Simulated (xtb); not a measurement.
# ZnSiNH$_{3}$SO: energy and gradient calculation

System: ZnSiNH$_{3}$SO, multiplicity 3.
Method: GFN1-xTB (xtb 6.7.1).

The geometry is that of the parent species in another charge or spin state. The geometry comes from this level: GFN2-xTB.

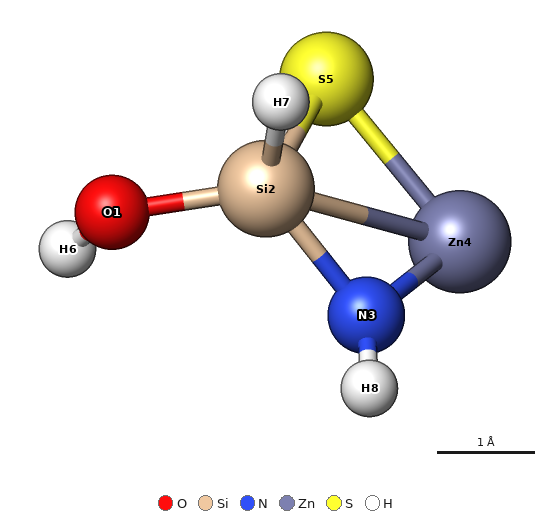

The structure as given in the input (ball-and-stick view, seen at a tilt; atoms are numbered from 1 in the order of the input). Sticks mark near contacts.

**Input file (struc.xyz)**
```
8

O     -0.162370     0.544130     1.707140
Si     0.338100     0.380030     0.178920
N      0.307900    -1.159630    -0.544810
Zn    -0.757730    -0.683810    -2.086350
S     -1.101720     1.300520    -1.235290
H     -1.035320     0.283120     1.994600
H      1.514030     1.228770     0.168400
H      0.897100    -1.893120    -0.182620
```

**File xtb.inp**
```
$chrg 0
$spin 2
$end
```

Run on 1 thread of Intel Xeon @ 2.50GHz (Skylake/Cascade Lake), 16 GiB of memory available, shared host.

Launched with:
```bash
xtb struc.xyz --gfn 1 -I xtb.inp --grad | tee struc.out
```

**Log**
```
* xtb version 6.7.1
   ID    Z sym.   atoms
    1    8 O      1
    2   14 Si     2
    3    7 N      3
    4   30 Zn     4
    5   16 S      5
    6    1 H      6-8

           -------------------------------------------------
          |                Calculation Setup                |
           -------------------------------------------------

          program call               : xtb struc.xyz --gfn 1 -I xtb.inp --grad
          coordinate file            : struc.xyz
          omp threads                :                     1

           -------------------------------------------------
          |                 G F N 1 - x T B                 |
           -------------------------------------------------

      * Hamiltonian:
        H0-scaling (s, p, d)           1.850000    2.250000    2.000000
        zeta-weighting                 0.000000
      * Dispersion:
        s8                             2.400000
        a1                             0.630000
        a2                             5.000000
        s9                             0.000000
      * Repulsion:
        kExp                           1.500000
        rExp                           1.000000
      * Coulomb:
        alpha                          2.000000
        third order                    atomic
        anisotropic                    false
      * Halogen bond correction:
        rad-scale                      1.300000
        damping                        0.440000

          ...................................................
          :                      SETUP                      :
          :.................................................:
          :  # basis functions                  38          :
          :  # atomic orbitals                  36          :
          :  # shells                           18          :
          :  # electrons                        26          :
          :  # halogen bonds                     0          :
          :  max. iterations                   250          :
          :  Hamiltonian                  GFN1-xTB          :
          :  restarted?                      false          :
          :  GBSA solvation                  false          :
          :  PC potential                    false          :
          :  electronic temp.          300.0000000     K    :
          :  accuracy                    1.0000000          :
          :  -> integral cutoff          0.2500000E+02      :
          :  -> integral neglect         0.1000000E-07      :
          :  -> SCF convergence          0.1000000E-05 Eh   :
          :  -> wf. convergence          0.2000000E-04 e    :
          :  Broyden damping             0.4000000          :
          :  net charge                          0          :
          :  unpaired electrons                  2          :
          ...................................................

 iter      E             dE          RMSdq      gap      omega  full diag
   1    -15.9429814 -0.159430E+02  0.700E+00    4.20       0.0  T
   2    -15.9943076 -0.513262E-01  0.417E+00    3.77       1.0  T
   3    -15.9765905  0.177172E-01  0.187E+00    3.72       1.0  T
   4    -15.8644311  0.112159E+00  0.333E+00    3.45       1.0  T
   5    -15.9917053 -0.127274E+00  0.701E-01    3.71       1.0  T
   6    -15.9947555 -0.305015E-02  0.447E-01    3.72       1.0  T
   7    -15.9957636 -0.100820E-02  0.341E-01    3.69       1.0  T
   8    -15.9971439 -0.138027E-02  0.443E-02    3.71       1.0  T
   9    -15.9971447 -0.817800E-06  0.444E-02    3.71       1.0  T
  10    -15.9971670 -0.222535E-04  0.107E-02    3.71       3.3  T
  11    -15.9971683 -0.126136E-05  0.329E-03    3.71      10.8  T
  12    -15.9971684 -0.121964E-06  0.921E-04    3.71      38.4  T
  13    -15.9971684 -0.100129E-07  0.170E-04    3.71     208.3  T
  14    -15.9971684 -0.353799E-09  0.570E-06    3.71    6204.4  T

   *** convergence criteria satisfied after 14 iterations ***

         #    Occupation            Energy/Eh            Energy/eV
      -------------------------------------------------------------
         1        2.0000           -0.8185562             -22.2740
       ...           ...                  ...                  ...
         8        2.0000           -0.4847926             -13.1919
         9        2.0000           -0.4361541             -11.8684
        10        2.0000           -0.4193799             -11.4119
        11        2.0000           -0.4033081             -10.9746
        12        1.9926           -0.3951575             -10.7528
        13        1.0074           -0.3858572             -10.4997
        14        1.0000           -0.2783210              -7.5735 (HOMO)
        15                         -0.1419210              -3.8619 (LUMO)
        16                         -0.1252250              -3.4075
        17                         -0.1081714              -2.9435
        18                         -0.0743412              -2.0229
        19                         -0.0531266              -1.4456
       ...                                ...                  ...
        36                          1.5730554              42.8050
      -------------------------------------------------------------
                  HL-Gap            0.1364000 Eh            3.7116 eV
             Fermi-level           -0.3003141 Eh           -8.1720 eV

 transition dipole moment (au) for excitation:          13          14
     X       Y       Z
   0.2089  -0.3812   0.0217  total (au/Debye):    0.435   1.106
 dE (eV)             :    2.926
 oscillator strength :  0.19205E-01

 SCC (total)                   0 d,  0 h,  0 min,  0.018 sec
 SCC setup                      ...        0 min,  0.000 sec (  0.449%)
 Dispersion                     ...        0 min,  0.000 sec (  0.170%)
 classical contributions        ...        0 min,  0.000 sec (  0.082%)
 integral evaluation            ...        0 min,  0.003 sec ( 15.757%)
 iterations                     ...        0 min,  0.004 sec ( 25.169%)
 molecular gradient             ...        0 min,  0.005 sec ( 29.958%)
 printout                       ...        0 min,  0.005 sec ( 28.337%)

         :::::::::::::::::::::::::::::::::::::::::::::::::::::
         ::                     SUMMARY                     ::
         :::::::::::::::::::::::::::::::::::::::::::::::::::::
         :: total energy             -15.900928675933 Eh    ::
         :: gradient norm              0.110177449457 Eh/a0 ::
         :: HOMO-LUMO gap              3.711633880207 eV    ::
         ::.................................................::
         :: SCC energy               -15.997168383588 Eh    ::
         :: -> electrostatic           0.057830473805 Eh    ::
         :: repulsion energy           0.099714606185 Eh    ::
         :: dispersion energy         -0.003474898529 Eh    ::
         :: halogen bond corr.         0.000000000000 Eh    ::
         :: add. restraining           0.000000000000 Eh    ::
         :: total charge              -0.000000000000 e     ::
         :::::::::::::::::::::::::::::::::::::::::::::::::::::

           -------------------------------------------------
          |                Property Printout                |
           -------------------------------------------------

    * Orbital Energies and Occupations

         #    Occupation            Energy/Eh            Energy/eV
      -------------------------------------------------------------
         1        2.0000           -0.8185562             -22.2740
         2        2.0000           -0.7571941             -20.6043
         3        2.0000           -0.7029239             -19.1275
         4        2.0000           -0.6153858             -16.7455
         5        2.0000           -0.5543976             -15.0859
         6        2.0000           -0.5324610             -14.4890
         7        2.0000           -0.5137797             -13.9807
         8        2.0000           -0.4847926             -13.1919
         9        2.0000           -0.4361541             -11.8684
        10        2.0000           -0.4193799             -11.4119
        11        2.0000           -0.4033081             -10.9746
        12        1.9926           -0.3951575             -10.7528
        13        1.0074           -0.3858572             -10.4997
        14        1.0000           -0.2783210              -7.5735 (HOMO)
        15                         -0.1419210              -3.8619 (LUMO)
        16                         -0.1252250              -3.4075
        17                         -0.1081714              -2.9435
        18                         -0.0743412              -2.0229
        19                         -0.0531266              -1.4456
        20                         -0.0394338              -1.0730
        21                         -0.0223780              -0.6089
        22                         -0.0020773              -0.0565
        23                          0.0162778               0.4429
        24                          0.0202193               0.5502
        25                          0.0227964               0.6203
       ...                                ...                  ...
        36                          1.5730554              42.8050
      -------------------------------------------------------------
                  HL-Gap            0.1364000 Eh            3.7116 eV
             Fermi-level           -0.3003141 Eh           -8.1720 eV

  Mulliken/CM5 charges         n(s)   n(p)   n(d)
     1O    -0.50700 -0.68351   1.654  4.853  0.000
     2Si    0.42515  0.31049   1.032  1.521  1.022
     3N    -0.44071 -0.77377   1.542  3.898  0.000
     4Zn    0.20765  0.40336   1.284  0.509  0.000
     5S    -0.18894 -0.23128   1.912  4.280 -0.003
     6H     0.35819  0.53957   0.642  0.000  0.000
     7H    -0.05125  0.04399   1.051  0.000  0.000
     8H     0.19690  0.39116   0.803  0.000  0.000

Wiberg/Mayer (AO) data.
largest (>0.10) Wiberg bond orders for each atom

 ---------------------------------------------------------------------------
     #   Z sym  total        # sym  WBO       # sym  WBO       # sym  WBO
 ---------------------------------------------------------------------------
     1   8 O    2.250 --     2 Si   1.345     6 H    0.834
     2  14 Si   4.914 --     1 O    1.345     3 N    1.333     5 S    1.130
                             7 H    0.927     4 Zn   0.124
     3   7 N    3.062 --     2 Si   1.333     8 H    0.925     4 Zn   0.390
                             5 S    0.361
     4  30 Zn   1.229 --     5 S    0.689     3 N    0.390     2 Si   0.124
     5  16 S    2.251 --     2 Si   1.130     4 Zn   0.689     3 N    0.361
     6   1 H    0.883 --     1 O    0.834
     7   1 H    0.997 --     2 Si   0.927
     8   1 H    0.971 --     3 N    0.925
 ---------------------------------------------------------------------------

Topologies differ in total number of bonds
Writing topology from bond orders to xtbtopo.mol

 dipole moment from electron density (au)
     X       Y       Z
   0.1538  -0.8485   0.9136  total (Debye):    3.193

           -------------------------------------------------
          | TOTAL ENERGY              -15.900928675933 Eh   |
          | GRADIENT NORM               0.110177449457 Eh/α |
          | HOMO-LUMO GAP               3.711633880207 eV   |
           -------------------------------------------------

------------------------------------------------------------------------
------------------------------------------------------------------------
 total:
 *  cpu-time:     0 d,  0 h,  0 min,  0.025 sec
 * ratio c/w:     1.000 speedup
 SCF:
 *  cpu-time:     0 d,  0 h,  0 min,  0.018 sec
 * ratio c/w:     1.000 speedup
```

**Standard error**
```
normal termination of xtb
```

**Results in brief**

```csv
quantity,value
outcome,converged
electrons treated,26
total energy,−15.900929 hartree
dispersion energy,−0.003475 hartree
basis functions,38
largest force,3.917 eV/Å
dipole moment,3.19 D
peak memory,0.069 GiB
```
